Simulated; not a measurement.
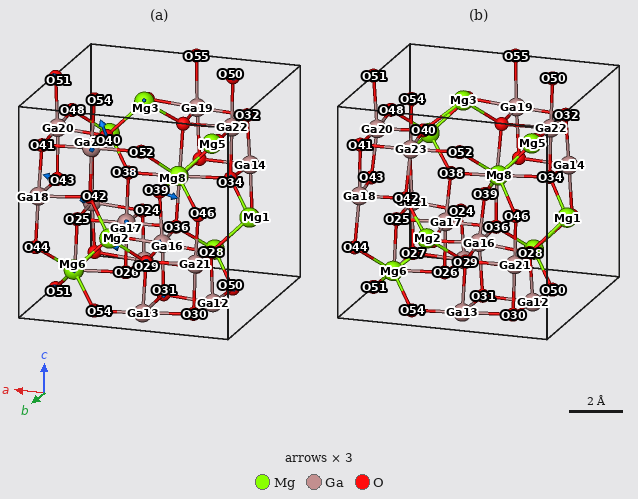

The structure of a defect cell of composition Mg$_{8}$Ga$_{15}$O$_{32}$ (cell charge −2) before (left) and after (right) a relaxation, at one scale. The blue arrows give the displacements, 3 times their true length.

The picture is a ball-and-stick view of the cell of the calculation (origin shifted), seen from a free direction.

Method: DFT, PBEsol, PAW, plane waves. Settings: plane-wave cutoff 420 eV; k-point mesh 1 × 1 × 1; mesh shifted by (0.25, 0.25, 0.25); collinear spin; atoms relaxed in a fixed cell; force threshold 0.03 eV/Å; at most 80 steps.

Describe what moved and what it gained.

Answer. The energy falls by 2.420 eV per cell of the calculation in 3 accepted moves (4 points after the start). The largest force component goes from 2.4 to 0.022 eV/Å. 1 step only repeated the SCF at the same geometry. The atom that moves furthest is an O atom (0.27 Å roughly along [−3 0 −1]). By element the largest moves are O 0.27 Å, Ga 0.10 Å, Mg 0.09 Å. The cell stays as it was. Among the contacts that change: Ga–O 2.037 → 1.912 Å, Ga–O 2.018 → 1.913 Å, Ga–O 1.960 → 2.065 Å, Ga–O 2.058 → 1.969 Å. Bond angles that change, for instance: O–Ga–O 82.7° → 100.3°, O–Ga–O 84.0° → 100.2°, O–Ga–O 85.3° → 100.2°. Cost: 34 s on 1 × NVIDIA H100 80GB HBM3 with 2 threads of AMD EPYC 7R13 Processor, peak memory 1.4 GiB.

Limits of the set-up: the periodic images lie only 8.4 Å apart, so the values are limited by the cell's size; the cell is charged, on a uniform background, and energies carry no finite-size correction.
